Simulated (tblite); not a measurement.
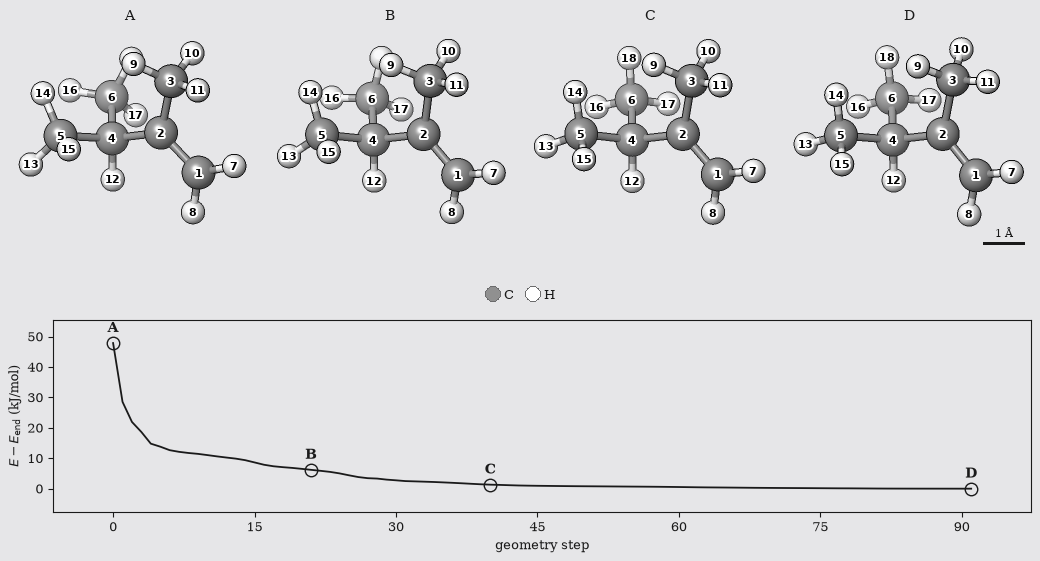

Frames of a relaxation of C6H12, marked on the history of the run. The picture is a ball-and-stick view, seen from a free direction.

The calculation used GFN2-xTB geometry optimisation, gas phase (tblite 0.8.0). 

> Describe the path.

The energy falls by 47.9 kJ/mol in 91 geometry steps. H18 moves most after the best rigid fit: 0.60 Å. By element the largest moves are H 0.60 Å, C 0.12 Å. Some distances before and after: C5–H14 1.134 → 1.087 Å, C2–C4 1.466 → 1.511 Å, C1–C2 1.360 → 1.324 Å, C3–H11 1.116 → 1.087 Å. Bond angles that change, for instance: H9–C3–H10 114.0° → 108.0°, H16–C6–H18 113.2° → 108.1°, C4–C6–H17 105.7° → 110.5°. Groups turn about C4–C6 by about 30°, C4–C5 by about 30°. The run took 0.36 s on 1 thread of Arm Neoverse V2, on a shared host. From step 0 to 21: H14 moves most (0.26 Å), energy −41.7 kJ/mol. From step 21 to 40: H16 moves most (0.33 Å), energy −4.87 kJ/mol. From step 40 to 91: H11 moves most (0.29 Å), energy −1.32 kJ/mol.
